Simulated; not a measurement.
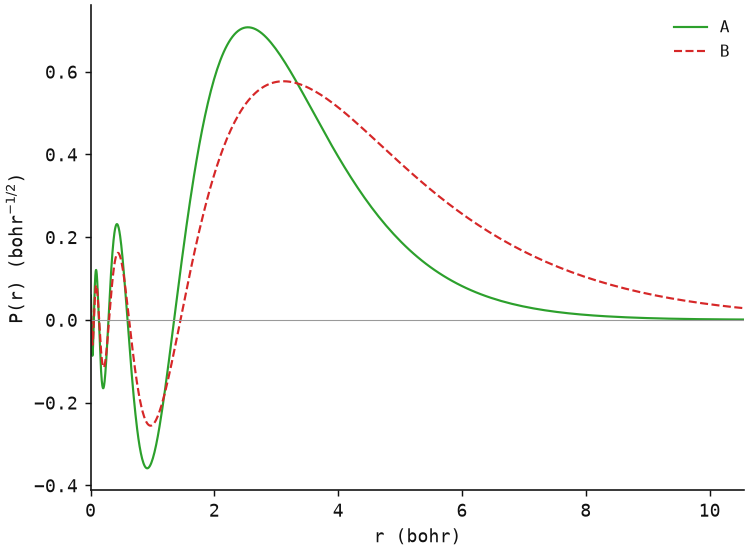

Two nuclei with the same 102 electrons, [Rn] 5f14 7s2, were computed: No; Rf²⁺. All numbers are computed, not measured: scalar-relativistic Kohn-Sham, PBE, spin-unpolarised, spherical densities, finite nucleus (the in-house radial solver).

The plot shows P(r) = r R(r) of the 7s orbital in both runs (large components where relativistic).

**Which curve belongs to which run?**

A is Rf²⁺ (⟨r⟩ = 2.83 bohr, eigenvalue −20.3 eV); B is No (⟨r⟩ = 3.77 bohr, eigenvalue −4.12 eV). The larger nuclear charge pulls the orbital in.

Time and hardware: of two timed runs behind this, the shorter took 5.7 s of wall time and the longer 8.3 s, on one thread (processor not recorded).
